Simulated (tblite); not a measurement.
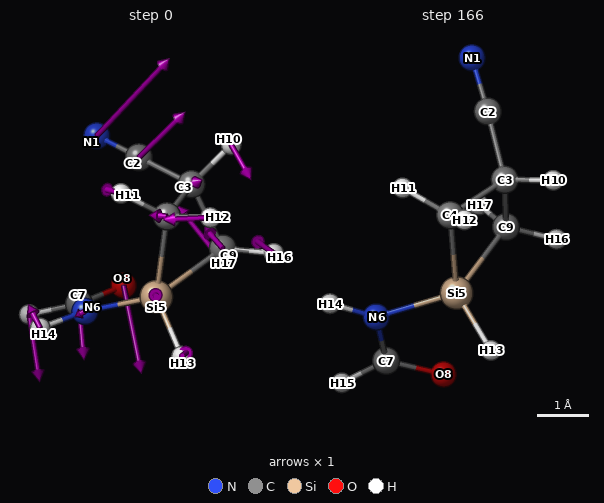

The structure of C$_{5}$H$_{8}$N$_{2}$OSi before (left) and after (right) a relaxation, at one scale. The purple arrows give the displacements, at their true length.

Style: ball-and-stick. Shown from a free direction.

Computed with tblite 0.8.0, GFN2-xTB geometry optimisation, gas phase. 

What changed between the two?

Answer. The largest move after the best rigid fit is that of N1, 2.43 Å. By element the largest moves are N 2.43 Å, O 1.98 Å, C 1.51 Å, H 1.41 Å, Si 0.46 Å. Some distances before and after: Si5–O8 3.255 → 2.501 Å, Si5–C7 2.843 → 2.501 Å, C4–Si5 1.822 → 1.912 Å, N6–C7 1.413 → 1.331 Å. Bond angles that change, for instance: Si5–N6–C7 127.4° → 106.9°, Si5–N6–H14 117.6° → 130.7°, C4–Si5–N6 120.1° → 110.6°. Among other motions, torsion angles change about Si5–N6 by about 60°, C3–C4 by about 50°, C3–C9 by about 45°. The energy falls by 1.322 eV in 166 geometry steps.

Time and hardware: the GFN2-xTB geometry optimisation behind this (17 atoms in its input) needed 2.3 s of wall time on one thread of Arm Neoverse N1, with a peak memory of 0.18 GiB. The host was shared with other jobs.
